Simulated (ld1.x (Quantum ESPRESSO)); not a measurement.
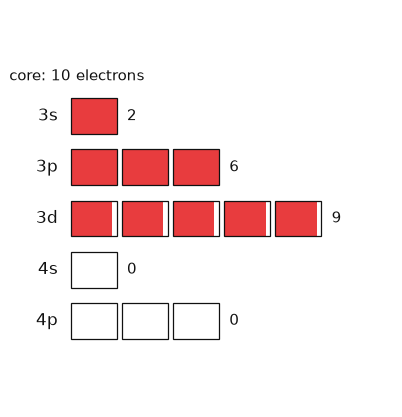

The valence shells of the reference configuration: a box for each of the 2l + 1 orbitals, shaded by the share of the shell that is filled, with the electron count at the right.

**Cu: pseudopotential generation (part 1 of 2)**

Copper (Cu, Z = 29), core [Ne], reference valence 3s2 3p6 3d9 4s0 4p0 (an ion of charge +2), valence charge 19. Computed at this level: PAW potential, PBE, scalar-relativistic, made with ld1.x (Quantum ESPRESSO) 7.5.

### The input
```
 &input
   title='Cu', zed=29., rel=1, dft='PBE', iswitch=3,
   config='[Ar] 3d9 4s0 4p0',
   nld=3, rlderiv=1.35, eminld=-12.0, emaxld=5.0, deld=0.04
 /
 &inputp
   pseudotype=3, lpaw=.true., tm=.true., lloc=-1, rcloc=0.75,
   nlcc=.true., new_core_ps=.true., rcore=0.80,
   which_augfun='PSQ', rmatch_augfun_nc=.true.,
   file_pseudopw='Cu.UPF', file_wfcaegen='ae.wfc', file_wfcncgen='nc.wfc', file_beta='beta', file_chi='chi', file_wfcusgen='us.wfc'
 /
6
3S  1  0   2.00   0.00  1.00  1.25  0.0
4S  2  0   0.00   0.00  1.00  1.25  0.0
3P  2  1   6.00   0.00  1.00  1.15  0.0
4P  3  1   0.00   0.00  1.00  1.15  0.0
3D  3  2   9.00   0.00  0.70  0.90  0.0
3D  3  2   0.00  -1.75  0.70  0.90  0.0
 &test
   configts(1)='3s2 3p6 3d9 4s0 4p0'
 /
```

### Input of the test run
```
 &input
   title='Cu', zed=29., rel=1, dft='PBE', iswitch=2,
   config='[Ar] 3d9 4s0 4p0'
 /
 &test
   file_pseudo='Cu.UPF', nconf=8,
   configts(1)='3s2 3p6 3d9 4s0 4p0',
   configts(2)='3s2 3p6 3d10 4s1 4p0',
   configts(3)='3s2 3p6 3d10 4s0 4p0',
   configts(4)='3s2 3p6 3d8 4s0 4p0',
   configts(5)='3s1 3p6 3d10 4s1 4p0',
   configts(6)='3s2 3p6 3d7 4s0 4p0',
   configts(7)='3s2 3p6 3d9 4s1 4p1',
   configts(8)='3s2 3p6 3d9 4s2 4p0'
 /
```

Command:
```bash
ld1.x < Cu.in > Cu.out
```

### Log
```
     Program LD1 v.7.5
     --------------------------- All-electron run ----------------------------

     Cu
     scalar relativistic calculation

     atomic number is 29.00
     dft =PBE   lsd =0 sic =0 latt =0  beta=0.20 tr2=1.0E-14
     Exchange-correlation= PBE
                           (   1   4   3   4   0   0   0)
     mesh =1199 r(mesh) = 100.25372 a.u. xmin = -7.00 dx = 0.01250
     1 Ry =  13.60569312 eV, c = 137.03599908

     n l     nl                  e(Ry)          e(Ha)          e(eV)
     1 0     1S 1( 2.00)      -652.4351      -326.2176     -8876.8323
     2 0     2S 1( 2.00)       -79.9819       -39.9910     -1088.2094
     2 1     2P 1( 6.00)       -69.2869       -34.6434      -942.6960
     3 0     3S 1( 2.00)       -10.3108        -5.1554      -140.2860
     3 1     3P 1( 6.00)        -7.1749        -3.5874       -97.6191
     3 2     3D 1( 9.00)        -2.1776        -1.0888       -29.6281
     4 0     4S 1( 0.00)        -1.6424        -0.8212       -22.3464
     4 1     4P 1( 0.00)        -1.1282        -0.5641       -15.3494

     final scf error:  9.6E-15 reached in  32 iterations

     Etot =   -3307.534761 Ry,   -1653.767381 Ha,  -45001.302955 eV

     Ekin =    3356.847454 Ry,    1678.423727 Ha,   45672.236322 eV
     Encl =   -7914.362441 Ry,   -3957.181221 Ha, -107680.386643 eV
     Eh   =    1383.727841 Ry,     691.863921 Ha,   18826.576377 eV
     Exc  =    -133.747615 Ry,     -66.873808 Ha,   -1819.729011 eV

     normalization and overlap integrals

     s(1S/1S) =  1.000000  <r> =   0.0521  <r2> =    0.0037  r(max) =   0.0341
     s(2S/2S) =  1.000000  <r> =   0.2352  <r2> =    0.0653  r(max) =   0.1960
     s(2P/2P) =  1.000000  <r> =   0.2064  <r2> =    0.0523  r(max) =   0.1585
     s(3S/3S) =  1.000000  <r> =   0.7099  <r2> =    0.5824  r(max) =   0.6112
     s(3P/3P) =  1.000000  <r> =   0.7450  <r2> =    0.6554  r(max) =   0.6189
     s(3D/3D) =  1.000000  <r> =   0.9223  <r2> =    1.1163  r(max) =   0.5961
     s(4S/4S) =  1.000000  <r> =   2.2809  <r2> =    5.9155  r(max) =   1.9546
     s(4P/4P) =  1.000000  <r> =   2.7593  <r2> =    8.6928  r(max) =   2.3577

     ------------------------ End of All-electron run ------------------------

     --------------------- Generating PAW atomic setup --------------------

      Generating local potential from pseudized AE potential:
      Matching radius rcloc =   0.7500

      Local pseudo, rcloc= 0.747 Estimated cut-off energy=    43.61 Ry

      Computing core charge for nlcc:

       r > 0.80 : true rho core
      Core charge pseudized with two Bessel functions
      Integrated core pseudo-charge :   0.14
      Wfc-us  3S rcutus= 1.262  Estimated cut-off energy=    34.53 Ry
      Wfc-us  4S rcutus= 1.262  Estimated cut-off energy=    71.34 Ry
      Wfc-us  3P rcutus= 1.142  Estimated cut-off energy=    63.85 Ry
      Wfc-us  4P rcutus= 1.142  Estimated cut-off energy=   117.24 Ry
      Wfc-us  3D rcutus= 0.889  Estimated cut-off energy=   143.73 Ry
      Wfc-us  3D rcutus= 0.889  Estimated cut-off energy=   145.31 Ry

     Required augmentation: PSQ   radius:    1.250000

     Q pseudized with Bessel functions
     Expected ecutrho=     858.0989 due to l1=  2   l2=  2

     Estimated PAW energy = -484.447701 Ryd

     The PAW screened D coefficients
    13.75039    11.53253     0.00000     0.00000     0.00000     0.00000
    11.53253     7.22637     0.00000     0.00000     0.00000     0.00000
     0.00000     0.00000     0.51226     1.52290     0.00000     0.00000
     0.00000     0.00000     1.52290     0.60469     0.00000     0.00000
     0.00000     0.00000     0.00000     0.00000    -2.02669    -1.34085
     0.00000     0.00000     0.00000     0.00000    -1.34085    -0.88641

     The PAW descreened D coefficients (US)
     7.49473     1.36921     0.00000     0.00000     0.00000     0.00000
     1.36921    -1.74541     0.00000     0.00000     0.00000     0.00000
     0.00000     0.00000    12.31562     0.64330     0.00000     0.00000
     0.00000     0.00000     0.64330    -1.19579     0.00000     0.00000
     0.00000     0.00000     0.00000     0.00000     4.28251     2.96876
     0.00000     0.00000     0.00000     0.00000     2.96876     2.05315

     ------------------- End of pseudopotential generation -------------------

     --------------------------- All-electron run ----------------------------

     Cu
     scalar relativistic calculation

     atomic number is 29.00
     dft = SLA  PW   PBX  PBC   lsd =0 sic =0 latt =0  beta=0.20 tr2=1.0E-14
     Exchange-correlation=  SLA  PW   PBX  PBC
                           (   1   4   3   4   0   0   0)
     mesh =1199 r(mesh) = 100.25372 a.u. xmin = -7.00 dx = 0.01250
     1 Ry =  13.60569312 eV, c = 137.03599908

     n l     nl                  e(Ry)          e(Ha)          e(eV)
     1 0     1S 1( 2.00)      -652.4351      -326.2176     -8876.8323
     2 0     2S 1( 2.00)       -79.9819       -39.9910     -1088.2094
     2 1     2P 1( 6.00)       -69.2869       -34.6434      -942.6960
     3 0     3S 1( 2.00)       -10.3108        -5.1554      -140.2860
     3 1     3P 1( 6.00)        -7.1749        -3.5874       -97.6191
     3 2     3D 1( 9.00)        -2.1776        -1.0888       -29.6281
     4 0     4S 1( 0.00)        -1.6424        -0.8212       -22.3464
     4 1     4P 1( 0.00)        -1.1282        -0.5641       -15.3494

     final scf error:  9.6E-15 reached in  32 iterations

     Etot =   -3307.534761 Ry,   -1653.767381 Ha,  -45001.302955 eV

     Ekin =    3356.847454 Ry,    1678.423727 Ha,   45672.236322 eV
     Encl =   -7914.362441 Ry,   -3957.181221 Ha, -107680.386643 eV
     Eh   =    1383.727841 Ry,     691.863921 Ha,   18826.576377 eV
     Exc  =    -133.747615 Ry,     -66.873808 Ha,   -1819.729011 eV

     normalization and overlap integrals

     s(1S/1S) =  1.000000  <r> =   0.0521  <r2> =    0.0037  r(max) =   0.0341
     s(2S/2S) =  1.000000  <r> =   0.2352  <r2> =    0.0653  r(max) =   0.1960
     s(2P/2P) =  1.000000  <r> =   0.2064  <r2> =    0.0523  r(max) =   0.1585
     s(3S/3S) =  1.000000  <r> =   0.7099  <r2> =    0.5824  r(max) =   0.6112
     s(3P/3P) =  1.000000  <r> =   0.7450  <r2> =    0.6554  r(max) =   0.6189
     s(3D/3D) =  1.000000  <r> =   0.9223  <r2> =    1.1163  r(max) =   0.5961
     s(4S/4S) =  1.000000  <r> =   2.2809  <r2> =    5.9155  r(max) =   1.9546
     s(4P/4P) =  1.000000  <r> =   2.7593  <r2> =    8.6928  r(max) =   2.3577

     ------------------------ End of All-electron run ------------------------

     Computing logarithmic derivative in   1.35185
     Computing logarithmic derivative in   1.35185
     Computing the partial wave expansion
     R is outside the sphere for l=    0 j= 0.00
     R is outside the sphere for l=    0 j= 0.00
     R is outside the sphere for l=    1 j= 0.00
     R is outside the sphere for l=    1 j= 0.00
     R is outside the sphere for l=    2 j= 0.00
     R is outside the sphere for l=    2 j= 0.00

     ---------------------- Testing the pseudopotential ----------------------

     Cu
     scalar relativistic calculation

     atomic number is 29.00   valence charge is 19.00
     dft = SLA  PW   PBX  PBC   lsd =0 sic =0 latt =0  beta=0.20 tr2=1.0E-14
     mesh =1199 r(mesh) = 100.25372 xmin = -7.00 dx = 0.01250

     n l     nl             e AE (Ry)        e PS (Ry)    De AE-PS (Ry)
     1 0     3S   1( 2.00)      -10.31083      -10.31083        0.00001
     2 1     3P   1( 6.00)       -7.17487       -7.17489        0.00001
     3 2     3D   1( 9.00)       -2.17762       -2.17764        0.00002
     2 0     4S   1( 0.00)       -1.64243       -1.64243       -0.00000
     3 1     4P   1( 0.00)       -1.12816       -1.12814       -0.00002

     eps = 6.9E-15  iter =  5

     Etot =   -3307.534761 Ry,   -1653.767381 Ha,  -45001.302955 eV
     Etotps =  -484.447767 Ry,    -242.223883 Ha,   -6591.247649 eV

     Ekin =     436.287515 Ry,     218.143757 Ha,    5935.994038 eV
     Encl =   -1107.137221 Ry,    -553.568610 Ha,  -15063.369268 eV
     Ehrt =     320.149533 Ry,     160.074766 Ha,    4355.856296 eV
     Ecxc =    -133.747594 Ry,     -66.873797 Ha,   -1819.728714 eV
     (Ecc =      -0.153995 Ry,      -0.076998 Ha,      -2.095215 eV)

     ---------------------- End of pseudopotential test ----------------------
```

### Output of the test run (extracts)
```
     ---------------------- Testing the pseudopotential ----------------------

     Cu
     scalar relativistic calculation

     atomic number is 29.00   valence charge is 19.00
     dft =SLA  PW   PBX  PBC   lsd =0 sic =0 latt =0  beta=0.20 tr2=1.0E-14
     mesh =1199 r(mesh) = 100.25372 xmin = -7.00 dx = 0.01250

     n l     nl             e AE (Ry)        e PS (Ry)    De AE-PS (Ry)
     1 0     3S   1( 2.00)      -10.31083      -10.31083        0.00001
     2 1     3P   1( 6.00)       -7.17487       -7.17489        0.00001
     3 2     3D   1( 9.00)       -2.17762       -2.17764        0.00002
     2 0     4S   1( 0.00)       -1.64243       -1.64243       -0.00000
     3 1     4P   1( 0.00)       -1.12816       -1.12814       -0.00002

     eps = 6.9E-15  iter =  5

     Etot =   -3307.534761 Ry,   -1653.767381 Ha,  -45001.302955 eV
     Etotps =  -484.447767 Ry,    -242.223883 Ha,   -6591.247649 eV

     Ekin =     436.287515 Ry,     218.143757 Ha,    5935.994038 eV
     Encl =   -1107.137221 Ry,    -553.568610 Ha,  -15063.369268 eV
     Ehrt =     320.149533 Ry,     160.074766 Ha,    4355.856296 eV
     Ecxc =    -133.747594 Ry,     -66.873797 Ha,   -1819.728714 eV
     (Ecc =      -0.153995 Ry,      -0.076998 Ha,      -2.095215 eV)

     ---------------------- End of pseudopotential test ----------------------

     ---------------------- Testing the pseudopotential ----------------------

     Cu
     scalar relativistic calculation

     atomic number is 29.00   valence charge is 19.00
     dft =SLA  PW   PBX  PBC   lsd =0 sic =0 latt =0  beta=0.20 tr2=1.0E-14
     mesh =1199 r(mesh) = 100.25372 xmin = -7.00 dx = 0.01250

     n l     nl             e AE (Ry)        e PS (Ry)    De AE-PS (Ry)
     1 0     3S   1( 2.00)       -8.43051       -8.43076        0.00025
     2 1     3P   1( 6.00)       -5.30241       -5.30250        0.00008
     3 2     3D   1(10.00)       -0.37027       -0.37044        0.00017
     2 0     4S   1( 1.00)       -0.33878       -0.33879        0.00001
     3 1     4P   1( 0.00)       -0.05121       -0.05124        0.00004

     eps = 2.5E-15  iter = 13

     Etot =   -3309.701531 Ry,   -1654.850765 Ha,  -45030.783357 eV
     Etotps =  -486.614801 Ry,    -243.307401 Ha,   -6620.731652 eV
     dEtot_ae =      -2.166770 Ry
     dEtot_ps =      -2.167034 Ry,   Delta E=       0.000265 Ry

     Ekin =     438.224638 Ry,     219.112319 Ha,    5962.349947 eV
     Encl =   -1143.050744 Ry,    -571.525372 Ha,  -15551.997640 eV
     Ehrt =     353.278580 Ry,     176.639290 Ha,    4806.599948 eV
     Ecxc =    -135.067276 Ry,     -67.533638 Ha,   -1837.683907 eV
     (Ecc =      -0.153995 Ry,      -0.076998 Ha,      -2.095215 eV)

     ---------------------- End of pseudopotential test ----------------------

     ---------------------- Testing the pseudopotential ----------------------

     Cu
     scalar relativistic calculation

     atomic number is 29.00   valence charge is 19.00
     dft =SLA  PW   PBX  PBC   lsd =0 sic =0 latt =0  beta=0.20 tr2=1.0E-14
     mesh =1199 r(mesh) = 100.25372 xmin = -7.00 dx = 0.01250

     n l     nl             e AE (Ry)        e PS (Ry)    De AE-PS (Ry)
     1 0     3S   1( 2.00)       -9.06400       -9.06430        0.00030
     2 1     3P   1( 6.00)       -5.93825       -5.93830        0.00005
     3 2     3D   1(10.00)       -1.00387       -1.00402        0.00015
     2 0     4S   1( 0.00)       -0.87409       -0.87403       -0.00006
     3 1     4P   1( 0.00)       -0.48142       -0.48138       -0.00004

     eps = 7.1E-15  iter = 10

     Etot =   -3309.102669 Ry,   -1654.551334 Ha,  -45022.635421 eV
     Etotps =  -486.015890 Ry,    -243.007945 Ha,   -6612.583053 eV
     dEtot_ae =      -1.567907 Ry
     dEtot_ps =      -1.568123 Ry,   Delta E=       0.000216 Ry

     Ekin =     437.392366 Ry,     218.696183 Ha,    5951.026308 eV
     Encl =   -1130.165134 Ry,    -565.082567 Ha,  -15376.679985 eV
     Ehrt =     341.514041 Ry,     170.757020 Ha,    4646.535237 eV
     Ecxc =    -134.757163 Ry,     -67.378582 Ha,   -1833.464612 eV
     (Ecc =      -0.153995 Ry,      -0.076998 Ha,      -2.095215 eV)

     ---------------------- End of pseudopotential test ----------------------
```

(Continued in part 2.) Outcome of the run: generated, but the overlap operator is not positive, so unusable.

The calculation behind this took 1.6 s (wall time) on one thread (processor not recorded).
